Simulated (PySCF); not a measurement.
Run report: SiH$_{2}$O, single-point calculation

The run: single-point calculation of SiH$_{2}$O, multiplicity 3, SMILES O=[SiH2]. Method and program: HF/aug-cc-pVDZ, UHF (PySCF 2.14.0).

The geometry is that of the parent species in another charge or spin state. The geometry comes from this level: PBE0-D4/def2-TZVP.

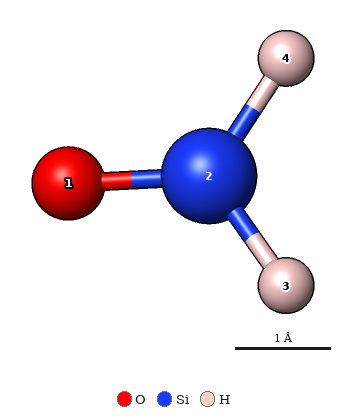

*The input geometry (ball-and-stick view, seen at a tilt; atoms are numbered from 1 in the order of the input).*

The input (job.py)
```python
from pyscf import gto, scf

system = gto.M(
    atom='O -0.283200 0.413500 1.469500; Si -0.006700 0.009800 0.034900; H 0.439900 -1.346000 -0.376200; H -0.150000 0.922700 -1.128300',
    max_memory=1860,
    verbose=3,
    spin=2,
    basis='aug-cc-pvdz',
)

myscf = scf.UHF(system)
myscf.conv_tol = 1e-06
myscf.kernel()

e_tot = myscf.e_tot
print('E = %.10f Eh' % e_tot)
```

Hardware: 1 thread of Intel Xeon (Sapphire Rapids), 16 GiB of memory available, shared host.

Command:
```bash
OMP_NUM_THREADS=1 python job.py
```

What the program printed
```
WARN: HOMO -0.0391042935772221 >= LUMO -0.364483391875066

converged SCF energy = -364.842663820619  <S^2> = 2.0212798  2S+1 = 3.0141531
E = -364.8426638206 Eh
```

Results in brief

| quantity | value |
| --- | --- |
| outcome | converged |
| total energy | −364.842664 hartree |
| basis functions | 68 |
| ⟨S²⟩ | 2.021 |
| dipole moment | 0.26 D |
| wall time | 0.97 s |
| peak memory | 0.12 GiB |
